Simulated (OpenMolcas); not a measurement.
**AlH2SO (SMILES [OH][Al][SH]): levels of theory compared**

Aim: a comparison of 6 runs (UHF/STO-3G, UHF/3-21G, UB3LYP/6-31G*, UTPSSh/def2-SVPD, ROMP2/6-31G**) of AlH2SO. 

Program for the calculation: OpenMolcas 26.06.

2 further runs of the same task are left out: 1 that didn't finish, 1 set aside as unsound or not needed.

## 1. Starting point

AlH2SO: 5 atoms, total charge 0, spin state doublet. As SMILES, `[OH][Al][SH]`. The shape comes from GFN2-xTB, which is rough for such elements, and wasn't checked as a minimum. This is one conformer, not always the lowest.

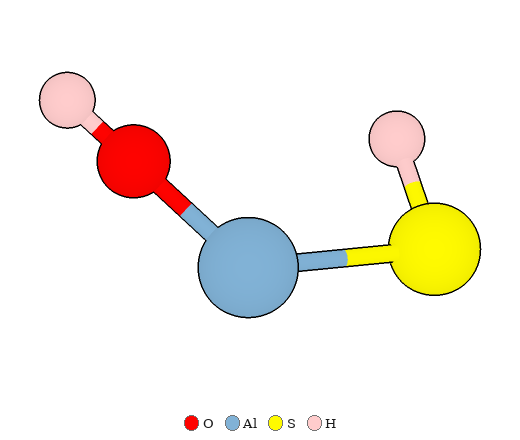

Viewed from a chosen angle; oxygen red, aluminium light blue, sulfur yellow, hydrogen pink.

## 2. Energy and gradient at UHF/STO-3G (run 1)

Input file mol.xyz:

```xyz
5

O     -1.125990    -0.847940    -0.019370
Al     0.505820    -0.896390    -0.221260
S      1.867490     0.899700    -0.054240
H     -2.067240    -0.833340     0.104790
H      0.819910     1.677960     0.190080
```

Input file calc.input:

```
* AlH2OS Hartree-Fock
>>> EXPORT MOLCAS_PRINT=2

&GATEWAY
  BasLib=$CurrDir
  Coord=mol.xyz
  Basis=STO-3G
  Group=NoSym

&SEWARD

&SCF
  UHF
  Spin=2
  Thresholds=1e-10 1e-07 1e-07 1e-05
  PrOrbitals=1 1

&ALASKA
```

The basis set STO-3G is read from a file made from the Basis Set Exchange's data (not shown).

Command:

```console
$ export MOLCAS_MEM=1860
$ pymolcas calc.input > calc.log
```

Log:

```text
--- Start Module: gateway ---
[...]
--- Stop Module: gateway /rc=_RC_ALL_IS_WELL_ ---
[...]
      Basis functions           25
[...]
--- Start Module: scf ---
[...]
       Convergence after  14 Iterations
[...]
::    Total SCF energy                               -707.1663905018
[...]
      Total spin, S                                     0.5066633481
[...]
      Total electronic charge=   39.000000
      Total            charge=   -0.000000
[...]
      Dipole Moment (debye):
      Origin of the operator (angstrom)=    0.7028   -0.1057   -0.1003
                   X= -1.5124E+00               Y= -2.0765E+00               Z= -1.9099E-01           Total=  2.5760E+00
      Quadrupole Moment (debye*angstrom):
[...]
--- Stop Module: scf /rc=_RC_ALL_IS_WELL_ ---
--- Start Module: alaska ---
[...]
 *              Molecular gradients               *
 **************************************************
  Irreducible representation: a
 ------------------------------------------------------------------------------------------
                              X                       Y                       Z
 ------------------------------------------------------------------------------------------
  O1               -5.99819434446687E-02   -7.06512002869397E-03    6.52877496011439E-03
  AL2               1.32563683107634E-02   -9.05158301443798E-03   -3.50231094237285E-03
  S3                3.22367097212037E-02    2.56382513721487E-02    9.29700544432116E-04
  H4                1.65395012898744E-02   -2.53139129512229E-03   -2.92814016450516E-03
  H5               -2.05063587713683E-03   -6.99015703388906E-03   -1.02802439767147E-03
 ------------------------------------------------------------------------------------------
--- Stop Module: alaska /rc=_RC_ALL_IS_WELL_ ---
[...]
```

Run time: 2.4 s. Hardware: 1 thread of Intel Xeon Platinum 8488C (Sapphire Rapids), shared host; peak memory 0.37 GiB.

## 3. Energy and gradient at UHF/3-21G (run 2)

Input file job.inp:

```
* AlH2OS Hartree-Fock

&GATEWAY
 BasLib=$CurrDir
 Coord
 5
 angstrom
 O       -1.125990      -0.847940      -0.019370
 Al       0.505820      -0.896390      -0.221260
 S        1.867490       0.899700      -0.054240
 H       -2.067240      -0.833340       0.104790
 H        0.819910       1.677960       0.190080
 Basis=3-21G
 Group=NoSym

&SEWARD

&SCF
 UHF
 Spin=2
 Thresholds=1e-10 1e-07 1e-07 1e-05
 PrOrbitals=1 2

&ALASKA
```

The basis set 3-21G is read from a file made from the Basis Set Exchange's data (not shown).

Command:

```console
$ export MOLCAS_MEM=1860
$ pymolcas job.inp > job.log
```

Log:

```text
--- Start Module: gateway ---
[...]
--- Stop Module: gateway /rc=_RC_ALL_IS_WELL_ ---
[...]
      Basis functions           39
[...]
--- Start Module: scf ---
[...]
       Convergence after  16 Iterations
[...]
::    Total SCF energy                               -711.8280629524
[...]
      Total spin, S                                     0.5025497641
[...]
      Total electronic charge=   39.000000
      Total            charge=   -0.000000
[...]
      Dipole Moment (debye):
      Origin of the operator (angstrom)=    0.7028   -0.1057   -0.1003
                   X= -3.6792E+00               Y= -1.5197E+00               Z=  1.6252E-01           Total=  3.9840E+00
      Quadrupole Moment (debye*angstrom):
[...]
--- Stop Module: scf /rc=_RC_ALL_IS_WELL_ ---
--- Start Module: alaska ---
[...]
 *              Molecular gradients               *
 **************************************************
  Irreducible representation: a
 ------------------------------------------------------------------------------------------
                              X                       Y                       Z
 ------------------------------------------------------------------------------------------
  O1                5.00603206223893E-03   -4.51495492410547E-03   -1.50772122321641E-03
  AL2              -2.39770324359512E-03    2.17625024002803E-02    4.10549264475923E-03
  S3               -6.58134784183417E-03    2.82174319938555E-03    1.20388200438670E-03
  H4               -3.13364262950788E-03   -5.58690301574155E-04    3.78423277295425E-04
  H5                7.10666165272444E-03   -1.95106003739947E-02   -4.18007670322640E-03
 ------------------------------------------------------------------------------------------
--- Stop Module: alaska /rc=_RC_ALL_IS_WELL_ ---
[...]
```

Run time: 2.3 s. Hardware: 1 thread of Intel Xeon Platinum 8488C (Sapphire Rapids), shared host; peak memory 0.37 GiB.

Runs 3 to 5 aren't shown in full; the table further down has their settings and results.

## 4. A single-point energy at ROMP2/6-31G(d,p) (spherical functions) (run 6)

Input file input.xyz:

```xyz
5

O     -1.125990    -0.847940    -0.019370
Al     0.505820    -0.896390    -0.221260
S      1.867490     0.899700    -0.054240
H     -2.067240    -0.833340     0.104790
H      0.819910     1.677960     0.190080
```

Input file job.inp:

```
* AlH2OS ROMP2

&gateway
 baslib=$CurrDir
 coord=input.xyz
 basis=6-31Gss
 group=NoSym

&seward

&scf
 uhf
 spin=2
 thresholds=1e-10 1e-07 1e-07 1e-05
 prorbitals=1 1

&rasscf
 fileorb=$Project.UnaOrb
 spin=2
 nactel=1 0 0
 inactive=19
 ras2=1
 outorbitals=Canonical
 orblisting=Nothing

&caspt2
 ipea=0.0
 frozen=11
```

The basis set 6-31G** is read from a file made from the Basis Set Exchange's data (not shown).

Command:

```console
$ export MOLCAS_MEM=1860
$ pymolcas job.inp > job.log
```

Log:

```text
--- Start Module: gateway ---
[...]
--- Stop Module: gateway /rc=_RC_ALL_IS_WELL_ ---
[...]
      Basis functions           60
[...]
       Convergence after  16 Iterations
[...]
::    Total SCF energy                               -715.5086892725
[...]
      Total spin, S                                     0.5024527703
[...]
--- Start Module: rasscf ---
[...]
      Number of active orbitals                  1
[...]
      Spin quantum number                      0.5
[...]
      Active orbitals                            1
[...]
      Number of CSFs                             1
[...]
      Number of root(s) required                 1
[...]
      Convergence after  8 iterations
[...]
      printout of CI-coefficients larger than  0.05 for root  1
      energy=    -715.507626
      conf/sym  1     Coeff  Weight
             1  u   1.00000 1.00000
      Natural orbitals and occupation numbers for root  1
      sym 1:   1.000000
      ************************************************************************************************************************
      *                                                    Final results                                                     *
[...]
::    RASSCF root number  1 Total energy:   -715.50762643
[...]
      Total electronic charge=   39.000000
      Total            charge=   -0.000000
[...]
      Dipole Moment (debye):
      Origin of the operator (angstrom)=    0.7028   -0.1057   -0.1003
                   X= -2.8833E+00               Y= -1.0071E+00               Z=  1.6145E-01           Total=  3.0584E+00
      Quadrupole Moment (debye*angstrom):
[...]
--- Stop Module: rasscf /rc=_RC_ALL_IS_WELL_ ---
[...]
--- Start Module: caspt2 ---
[...]
      E2 (Variational):          -0.3498442758
      Total energy:            -715.8574707093
[...]
      Reference weight:           0.88864
[...]
::    CASPT2 Root  1     Total energy:   -715.85747071
[...]
```

Run time: 4.8 s. Hardware: 1 thread of Intel Xeon Platinum 8488C (Sapphire Rapids), shared host; peak memory 0.4 GiB.

## 5. Overview of the runs

| run | level | integration grid | Cartesian functions | energy (Eh) | dipole moment (D) | HOMO energy (eV) | LUMO energy (eV) | wall time |
| --- | --- | --- | --- | --- | --- | --- | --- | --- |
| 1 | UHF/STO-3G | – | no | -707.166391 | 2.58 | -4.14 | 6.93 | 2.4 s |
| 2 | UHF/3-21G | – | no | -711.828063 | 3.98 | -8.17 | 0.80 | 2.3 s |
| 3 | UB3LYP/6-31G* (spherical functions) | UltraFine | no | -717.084501 | 2.84 | -5.42 | -2.74 | 17 s |
| 4 | UB3LYP/6-31G* (Cartesian functions) | UltraFine | yes | -717.090251 | 2.84 | -5.41 | -2.74 | 17 s |
| 5 | UTPSSh/def2-SVPD | UltraFine | no | -716.883094 | 2.28 | -5.33 | -3.22 | 47 s |
| 6 | ROMP2/6-31G** (spherical functions) | – | no | -715.857471 | – | – | – | 4.8 s |

## 6. Results

```
           quantity          value
run 6: total energy  -715.85747 Eh
```

In words: Over runs 1, 2, 3, 4, 5 the dipole moment (its size) runs from 2.28 D (UTPSSh/def2-SVPD) to 3.98 D (UHF/3-21G). The two ends differ in method and basis. Totals of different functionals can't be ranked against each other. In run 1 the basis is minimal, so the values are rough. All runs together took 91 s, the longest 47 s.
